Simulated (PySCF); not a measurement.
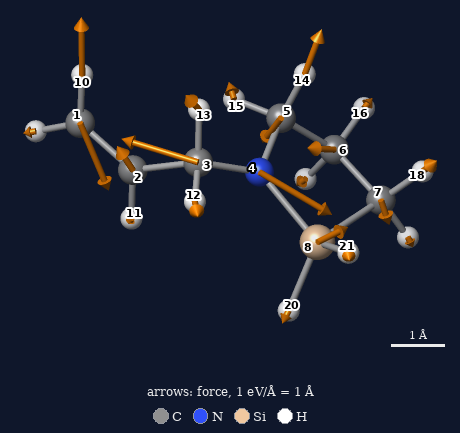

Starting geometry of C$_{6}$H$_{13}$NSi with the computed forces as orange arrows. Style: ball-and-stick. Shown from a free direction.

The start comes from GFN2-xTB. Its atoms were then displaced at random by about 0.01 Å.

Theory: PBE0-D3(BJ)/def2-SVP geometry optimisation, gas phase in PySCF. 

Is this structure relaxed? If not, where do the atoms go?

Answer. It isn't relaxed: the largest force vector, on the N atom, is 1.67 eV/Å. The final displacements have little in common with the starting forces (cosine between the two patterns 0.11). The energy falls by 4.04 kcal/mol in 10 geometry steps. The atom that moves furthest after the best rigid fit is an H atom (0.27 Å). By element the largest moves are H 0.27 Å, N 0.16 Å, C 0.15 Å, Si 0.10 Å. Some distances before and after: C–N 1.396 → 1.440 Å, C–H 1.061 → 1.096 Å, C–H 1.082 → 1.112 Å, H–Si 1.484 → 1.501 Å. Bond angles that change, for instance: Si–C–H 111.3° → 108.2°, H–C–H 108.9° → 106.0°, H–Si–H 108.8° → 106.2°.

Run time: the PBE0-D3(BJ)/def2-SVP geometry optimisation behind this (21 atoms in its input) needed 1.7 min of wall time on one thread of AMD EPYC 9R45, with a peak memory of 0.96 GiB. The host was shared with other jobs, which can slow a run.
